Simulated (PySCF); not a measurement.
CH5B2ClS2: geometry relaxation

CH5B2ClS2, SMILES BSB(Cl)SC, computed with PBE0-D3(BJ)/def2-SVP geometry optimisation, gas phase (PySCF 2.14.0).

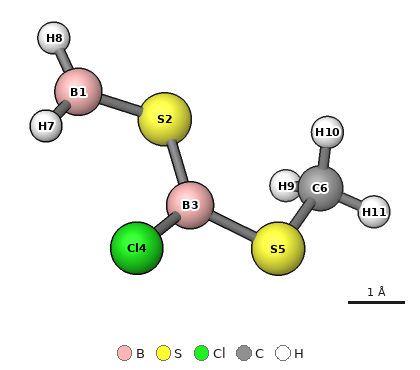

**Figure 1.** The starting structure (ball-and-stick view, seen at a tilt; atoms are numbered from 1 in the order of the input). Bond lengths as drawn: B–Cl 1.69 Å, B–H 1.16 to 1.18 Å, B–S 1.74 to 1.84 Å, C–H 1.08 to 1.10 Å and C–S 1.84 Å.

### Input
```
{"job": {"xc": "PBE0", "basis": "def2-SVP", "d3": "d3bj", "grid": 1, "shake": 0.01, "kind": "geom"}, "charge": 0, "multiplicity": 1}
B     -2.618410     0.153930     0.676260
S     -0.895350     0.379710     0.757820
B     -0.137070    -0.712750    -0.515410
Cl    -1.000600    -1.718910    -1.564750
S      1.659160    -0.757240    -0.687630
C      2.256530     0.430690     0.582730
H     -3.110780    -0.554450    -0.094940
H     -3.247280     0.821970     1.417380
H      1.863500     1.418120     0.392050
H      1.934900     0.093480     1.575910
H      3.333520     0.419640     0.524760
```

The first line tells a small driver script what to run in PySCF; the rest is the geometry in Å.

Command:
```bash
OMP_NUM_THREADS=1 python <driver script> task.json out
```

### Output
```
step   0  E = -1346.50311634  max force = 0.024882
step   1  E = -1346.50642046  max force = 0.014441
step   2  E = -1346.50771430  max force = 0.007438
step   3  E = -1346.50798195  max force = 0.002147
step   4  E = -1346.50804484  max force = 0.001516
step   5  E = -1346.50811471  max force = 0.000496
step   6  E = -1346.50815443  max force = 0.000499
step   7  E = -1346.50820323  max force = 0.001025
step   8  E = -1346.50821486  max force = 0.000555
step   9  E = -1346.50821826  max force = 0.000154
optimisation converged
```

### Trajectory as extended XYZ (Å, eV, eV/Å), 10 frames, from step=0 to step=9
```
11
Properties=species:S:1:pos:R:3:forces:R:3 step=0 energy=-36640.21608
B    -2.6184    0.1539    0.6763   -0.2833   0.3842   0.1816
S    -0.8953    0.3797    0.7578    1.1429   0.1409   0.1019
B    -0.1371   -0.7127   -0.5154    1.2795   0.8238   0.8755
Cl   -1.0006   -1.7189   -1.5648   -0.9630  -0.9494  -0.9871
S     1.6592   -0.7572   -0.6876   -0.2370   0.3739   0.3564
C     2.2565    0.4307    0.5827   -0.6391  -0.9489  -0.0804
H    -3.1108   -0.5544   -0.0949   -0.5259  -0.8091  -0.7616
H    -3.2473    0.8220    1.4174   -0.3490   0.2987   0.4645
H     1.8635    1.4181    0.3921   -0.1380   0.5992  -0.1433
H     1.9349    0.0935    1.5759    0.0523   0.0256   0.0451
H     3.3335    0.4196    0.5248    0.6607   0.0611  -0.0525
11
Properties=species:S:1:pos:R:3:forces:R:3 step=1 energy=-36640.30599
B    -2.6450   -0.1519    0.8589    0.0702  -0.1085  -0.1221
S    -0.8733    0.1072    0.9266   -0.1141   0.1083   0.1803
B    -0.1313   -0.7274   -0.5128   -0.7396  -0.5329  -0.7426
Cl   -1.0616   -1.7971   -1.6269    0.4877   0.5291   0.5826
S     1.5559   -0.4410   -0.9618    0.2923  -0.1211   0.0443
C     2.2216    0.5908    0.3765    0.0375   0.2683  -0.1043
H    -3.1548   -0.8725    0.0422    0.0412   0.0459   0.0018
H    -3.2741    0.4556    1.6807   -0.0283   0.0163   0.1076
H     1.8601    1.6282    0.2768    0.0374  -0.1519   0.0513
H     1.9503    0.1976    1.3636   -0.0024  -0.0311   0.0105
H     3.3163    0.5823    0.2686   -0.0820  -0.0224  -0.0095
11
Properties=species:S:1:pos:R:3:forces:R:3 step=2 energy=-36640.34119
B    -2.6565   -0.1598    0.8578    0.0342  -0.0648   0.0145
S    -0.8922    0.1297    0.9305   -0.0116   0.1129   0.0348
B    -0.1507   -0.6948   -0.5247   -0.2695  -0.3825  -0.3113
Cl   -1.0674   -1.7654   -1.6074    0.2371   0.2922   0.2378
S     1.5725   -0.4973   -0.9235    0.0398  -0.0114   0.0438
C     2.2346    0.5945    0.3678   -0.0103   0.0463  -0.0316
H    -3.1479   -0.8356   -0.0047   -0.0149   0.0373  -0.0077
H    -3.2923    0.3638    1.7358    0.0021  -0.0002   0.0048
H     1.9050    1.6302    0.2085   -0.0093  -0.0146   0.0110
H     1.9311    0.2597    1.3676    0.0071  -0.0148   0.0089
H     3.3281    0.5469    0.2848   -0.0047  -0.0002  -0.0050
11
Properties=species:S:1:pos:R:3:forces:R:3 step=3 energy=-36640.34848
B    -2.6456   -0.1583    0.8657    0.0058   0.0568   0.0411
S    -0.8820    0.1310    0.9225   -0.0238  -0.0442  -0.0580
B    -0.1505   -0.7194   -0.5309    0.0880   0.0277  -0.0380
Cl   -1.0402   -1.7495   -1.6363   -0.1104  -0.0128   0.0327
S     1.5868   -0.5459   -0.8951    0.0071   0.0422   0.0518
C     2.2197    0.5953    0.3671    0.0106  -0.0723   0.0184
H    -3.1634   -0.7795   -0.0207    0.0059  -0.0345  -0.0180
H    -3.2624    0.3371    1.7747   -0.0044  -0.0179  -0.0185
H     1.8737    1.6188    0.1786   -0.0242   0.0350  -0.0109
H     1.9145    0.2811    1.3738    0.0198   0.0026  -0.0009
H     3.3136    0.5613    0.2929    0.0256   0.0174   0.0005
11
Properties=species:S:1:pos:R:3:forces:R:3 step=4 energy=-36640.35019
B    -2.6525   -0.1615    0.8568   -0.0008   0.0231   0.0134
S    -0.8939    0.1549    0.9127    0.0333   0.0164   0.0227
B    -0.1522   -0.7087   -0.5264    0.0329   0.0652   0.0067
Cl   -1.0726   -1.7354   -1.6055   -0.0112  -0.0723  -0.0780
S     1.5861   -0.5419   -0.8938   -0.0192  -0.0121   0.0256
C     2.2332    0.5913    0.3685   -0.0225  -0.0238   0.0132
H    -3.1505   -0.8085   -0.0235   -0.0112  -0.0078   0.0145
H    -3.2838    0.3334    1.7553   -0.0011  -0.0034  -0.0086
H     1.8755    1.6144    0.1945   -0.0105   0.0102   0.0023
H     1.9484    0.2666    1.3778    0.0072  -0.0028  -0.0006
H     3.3264    0.5674    0.2760    0.0030   0.0072  -0.0112
11
Properties=species:S:1:pos:R:3:forces:R:3 step=5 energy=-36640.35209
B    -2.6476   -0.1534    0.8589    0.0124  -0.0255   0.0079
S    -0.8902    0.1738    0.8905   -0.0003   0.0241  -0.0012
B    -0.1522   -0.7021   -0.5434   -0.0010  -0.0093   0.0079
Cl   -1.0634   -1.7502   -1.6154    0.0007   0.0083  -0.0172
S     1.5866   -0.5351   -0.9017    0.0089  -0.0226   0.0158
C     2.2267    0.5861    0.3744   -0.0085   0.0213  -0.0103
H    -3.1491   -0.8329    0.0051   -0.0062   0.0072   0.0004
H    -3.2739    0.3570    1.7515   -0.0036   0.0085  -0.0032
H     1.8573    1.6081    0.2154    0.0005  -0.0081   0.0130
H     1.9499    0.2449    1.3802    0.0036  -0.0084  -0.0010
H     3.3201    0.5758    0.2770   -0.0065   0.0046  -0.0122
11
Properties=species:S:1:pos:R:3:forces:R:3 step=6 energy=-36640.35317
B    -2.6442   -0.1506    0.8607    0.0017  -0.0084  -0.0072
S    -0.8894    0.1911    0.8747   -0.0074   0.0044  -0.0114
B    -0.1520   -0.7019   -0.5499    0.0015   0.0096   0.0173
Cl   -1.0624   -1.7477   -1.6246   -0.0057   0.0095  -0.0021
S     1.5893   -0.5416   -0.8988    0.0080  -0.0257   0.0051
C     2.2239    0.5813    0.3781    0.0010   0.0196  -0.0099
H    -3.1474   -0.8510    0.0248    0.0020   0.0012   0.0007
H    -3.2701    0.3769    1.7437   -0.0006   0.0005   0.0049
H     1.8348    1.5980    0.2332   -0.0016  -0.0079   0.0088
H     1.9658    0.2264    1.3842    0.0048  -0.0074   0.0004
H     3.3159    0.5912    0.2663   -0.0036   0.0046  -0.0067
11
Properties=species:S:1:pos:R:3:forces:R:3 step=7 energy=-36640.35450
B    -2.6404   -0.1395    0.8595   -0.0094  -0.0199   0.0013
S    -0.8937    0.2395    0.8357   -0.0118  -0.0151  -0.0179
B    -0.1538   -0.6966   -0.5611    0.0107   0.0527   0.0377
Cl   -1.0668   -1.7381   -1.6356   -0.0162  -0.0100  -0.0019
S     1.5942   -0.5625   -0.8872    0.0004  -0.0273  -0.0120
C     2.2222    0.5682    0.3853    0.0133   0.0136  -0.0063
H    -3.1393   -0.8911    0.0663    0.0084   0.0056  -0.0072
H    -3.2672    0.4103    1.7282    0.0030   0.0061   0.0027
H     1.7840    1.5690    0.2751   -0.0023  -0.0061  -0.0001
H     2.0174    0.1837    1.3929    0.0033  -0.0032   0.0006
H     3.3076    0.6290    0.2334    0.0005   0.0036   0.0031
11
Properties=species:S:1:pos:R:3:forces:R:3 step=8 energy=-36640.35481
B    -2.6425   -0.1408    0.8607   -0.0143   0.0095  -0.0164
S    -0.8977    0.2471    0.8344   -0.0003  -0.0112  -0.0069
B    -0.1558   -0.6925   -0.5584    0.0060   0.0280   0.0285
Cl   -1.0716   -1.7344   -1.6310   -0.0061  -0.0077  -0.0043
S     1.5933   -0.5688   -0.8830   -0.0024  -0.0143  -0.0109
C     2.2260    0.5659    0.3839    0.0056   0.0057  -0.0019
H    -3.1378   -0.8937    0.0667    0.0062  -0.0034   0.0028
H    -3.2724    0.4120    1.7253    0.0056  -0.0045   0.0086
H     1.7785    1.5631    0.2798   -0.0021  -0.0024  -0.0013
H     2.0348    0.1783    1.3930    0.0019  -0.0015   0.0002
H     3.3093    0.6357    0.2210    0.0000   0.0018   0.0015
11
Properties=species:S:1:pos:R:3:forces:R:3 step=9 energy=-36640.35491
B    -2.6452   -0.1382    0.8597   -0.0060  -0.0015   0.0025
S    -0.9003    0.2503    0.8370    0.0059  -0.0023   0.0007
B    -0.1573   -0.6910   -0.5529   -0.0019   0.0079  -0.0005
Cl   -1.0755   -1.7324   -1.6254    0.0020  -0.0053  -0.0002
S     1.5919   -0.5750   -0.8797   -0.0013  -0.0016  -0.0021
C     2.2293    0.5646    0.3809   -0.0010  -0.0028   0.0019
H    -3.1379   -0.8904    0.0636    0.0006   0.0013   0.0005
H    -3.2750    0.4084    1.7283    0.0020   0.0021  -0.0003
H     1.7748    1.5588    0.2799   -0.0020   0.0011  -0.0016
H     2.0487    0.1761    1.3917    0.0014   0.0006  -0.0003
H     3.3107    0.6409    0.2093    0.0003   0.0004  -0.0006
```

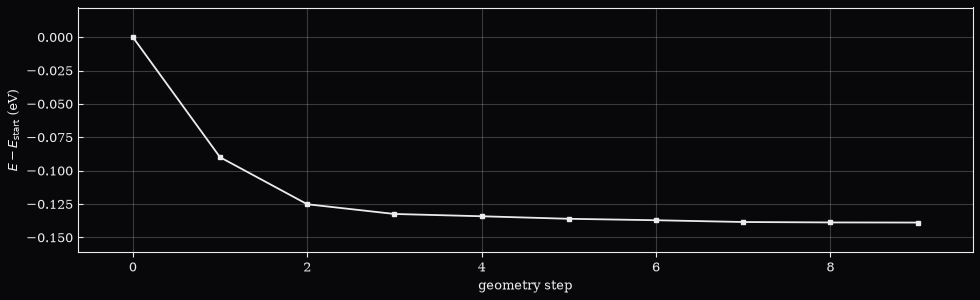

**Figure 2.** Progress of the relaxation, step by step (steps are counted from 0).

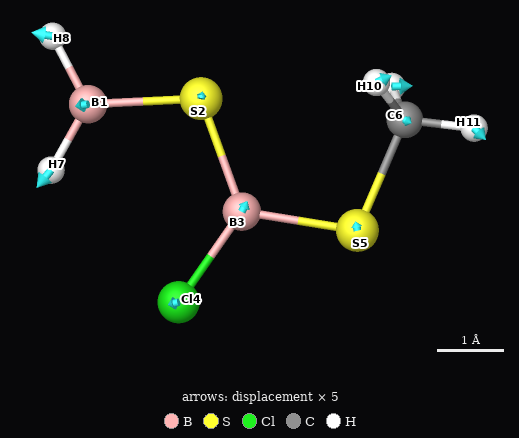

**Figure 3.** The starting structure with the displacements as teal arrows, magnified 5 times (ball-and-stick view, seen on its broad side). The two geometries are laid on each other by the best rigid fit. After 9 geometry steps the energy has fallen by 0.139 eV. Largest force component: 1.3 eV/Å at the start, 0.0079 eV/Å at the end. The largest move after the best rigid fit is that of H7, 0.071 Å. Largest moves by element: H 0.071 Å, B 0.046 Å, Cl 0.037 Å, S 0.028 Å, C 0.026 Å. Among the contacts that change: B3–Cl4 1.691 → 1.754 Å, B1–S2 1.740 → 1.788 Å, B1–H7 1.157 → 1.201 Å, B1–H8 1.179 → 1.204 Å. (Atoms are counted from 1 in the order of the input.)

### Results in brief

- outcome: converged
- total energy: −1346.508218 hartree
- dipole moment: 1.83 D
- point group: Cs
- hardware: 1 CPU thread, shared host
- wall time: 57 s
- peak memory: 0.52 GiB

Hardware used: one thread of Arm Neoverse V1. The machine was shared with other jobs.
